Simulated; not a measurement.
# Random alloy of the monoclinic HfO2-TiO2 line, x = 0.1875 (96 atoms), relaxed: mesh and functional compared

Which bonds does the relaxation leave, and how do the Kohn-Sham gap, forces and pressure change with k-mesh and functional?

Calculated with an electronic-structure code: Kohn-Sham DFT, PBE, PAW (set soft_2), plane waves; cutoff 420 eV, k-mesh 2×2×2, fermi-dirac smearing of 0.025 eV.

**The cell**

The cell holds 96 atoms: 26 Hf, 6 Ti and 64 O. Cell: a = 10.183 Å, b = 10.282 Å, c = 10.540 Å, α = 90.0°, β = 99.6°, γ = 90.0°. It derives from HfO2 (monoclinic HfO2-TiO2) and TiO2, repeated 2×2×2. Monoclinic HfO2-TiO2: 96 atoms, 6 of 32 Hf sites given to Ti at random, cell and internal coordinates interpolated linearly between the end members (Vegard's rule); not relaxed, displaced by a Gaussian of 0.02 Å. Lattice constants are starting values near those of PBE.

Cell and atoms were relaxed with PBE. The walk converged after 8 steps by the program's count, with a largest force component of 0.00761 eV/Å; it began at an r.m.s. force component of 0.62 eV/Å. The edges went from 10.183, 10.282, 10.540 to 10.221, 10.322, 10.664 Å, and the volume from 11.335 to 11.553 Å³ an atom (+1.9 %).

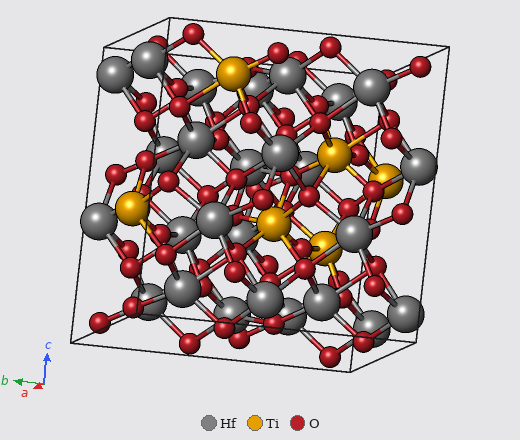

The relaxed cell.

The input of the reference single point:

```yaml
crystal:
  lattice:
    - [10.22127, -0.01432, -0.01354]
    - [-0.01446, 10.32168, 0.00291]
    - [-1.7781, 0.00541, 10.51476]
  atoms:
    - { symbol: Hf, position: [0.13868, 0.01712, 0.10804] }
    - { symbol: Hf, position: [0.36608, 0.26802, 0.14628] }
    - { symbol: Ti, position: [0.37076, 0.46768, 0.39172] }
    - { symbol: Hf, position: [0.14599, 0.22932, 0.35891] }
    [... 90 atom lines left out ...]
    - { symbol: O, position: [0.77469, 0.62461, 0.76136] }
    - { symbol: O, position: [0.72307, 0.87162, 0.98841] }
kpoints:
  mp_grid: { grid: [2, 2, 2] }
hamiltonian:
  xc: pbe
scf:
  occupations: { method: fermi_dirac, width: 0.025 }
output:
  forces: true
  stress: true
  populations: true
  dos:
    method: { smearing: { sigma: 0.08 } }
    de: 0.05
    projected: { site_lists: { Hf: [Hf], O: [O], Ti: [Ti] } }
  eigenvalues: true
  write_density: true
  write_potential: true
  volumetric_format: npy
```

**Bonds after relaxation**

Bonds by pair of elements; cutoffs follow the first minimum of g(r), held within bounds set by covalent radii, and pairs that aren't listed don't count as bonded:

| pair A-B | cutoff (Å) | bonds | mean length (Å) | spread (Å) | shortest (Å) | B about A | A about B |
| --- | --- | --- | --- | --- | --- | --- | --- |
| O-Hf | 2.82 | 182 | 2.16 | 0.087 | 2.02 | 2.84 | 7 |
| O-Ti | 2.93 | 42 | 2.11 | 0.192 | 1.84 | 0.656 | 7 |

How many atoms have how many bonded neighbours:

| element | mean | 3 | 4 | 7 |
| --- | --- | --- | --- | --- |
| Hf | 7 | 0 | 0 | 26 |
| O | 3.5 | 32 | 32 | 0 |
| Ti | 7 | 0 | 0 | 6 |

**Levels of theory**

Single points at the relaxed geometry:

| functional | k-mesh | Kohn-Sham gap (eV) | pressure (GPa) | r.m.s. force component (eV/Å) | SCF cycles | time |
| --- | --- | --- | --- | --- | --- | --- |
| PBE | 2×2×2 | 2.573 | 0.00 | 0.002 | 11 | 9.8 s |
| PBE | 3×3×3 | 2.573 | 0.00 | 0.002 | 11 | 17 s |
| PBE | 1×1×1 | 2.576 | 0.03 | 0.008 | 11 | 4.2 s |
| HSE06 | 1×1×1 | 4.116 | -5.98 | 0.111 | 28 | 53 s |
| r2SCAN | 2×2×2 | 2.910 | -5.51 | 0.045 | 11 | 13 s |
| PBEsol | 2×2×2 | 2.553 | -7.14 | 0.042 | 12 | 13 s |

The gap is that between the highest filled and lowest empty Kohn-Sham level on the run's k-points. Cutoffs: 420 eV for PBE, HSE06 and PBEsol; 500 eV for r2SCAN.

**Findings**

The Kohn-Sham gap is 2.57 eV with PBE on the 2×2×2 mesh and 2.57 eV on 3×3×3. On the 1×1×1 mesh HSE06 changes the gap by +1.54 eV against PBE. Carrying that shift over to the 3×3×3 mesh gives 2.57 + 1.54 = 4.11 eV, an estimate that takes the shift to be alike at all k-points. On the reference's mesh the gap changes with r2SCAN by +0.34 eV and PBEsol by -0.02 eV. Against the reference the pressure changes with r2SCAN by -5.5 GPa and PBEsol by -7.1 GPa; a negative change means a smaller volume than PBE would take. The denser mesh moves the energy by +0.0 meV/atom and the pressure by -0.00 GPa.

Limits: All single points share the geometry relaxed with PBE. One random arrangement of the atoms on their sites. Spin–orbit coupling is left out, which matters for the levels of the heavy elements. In some runs the program notes that the exchange threshold is loose for the stress and the SCF threshold is loose for the stress.

Measured cost of this study's runs, whether or not they are used above (Hf13Ti3O32, 96 atoms), all on 1 × NVIDIA H100 80GB HBM3 with 6 threads of AMD EPYC 7R13 (Zen 3), shared host:

| run | level | k-mesh | cutoff | wall time |
| --- | --- | --- | --- | --- |
| SCF | PBE | 2×2×2 | 420 eV | 5.3 s |
| cell relaxation | PBE | 2×2×2 | 420 eV | 38 s |
| SCF and DOS | PBE | 2×2×2 | 420 eV | 9.8 s |
| SCF and DOS | PBE | 3×3×3 | 420 eV | 17 s |
| SCF and DOS | PBE | 1×1×1 | 420 eV | 4.2 s |
| SCF and DOS | HSE06 | 1×1×1 | 420 eV | 53 s |
| SCF and DOS | r2SCAN | 2×2×2 | 500 eV | 13 s |
| SCF and DOS | PBEsol | 2×2×2 | 420 eV | 13 s |

[Logs are printed without paths, hosts, clocks, repeated set-up lines and the standing remarks that a program may print on its own settings, such as how far it seeks lower states.]

[Hosts, paths, dates, database ids (printed as entryN), source tags and the programs' standing remarks are cut or masked in the printed files.]
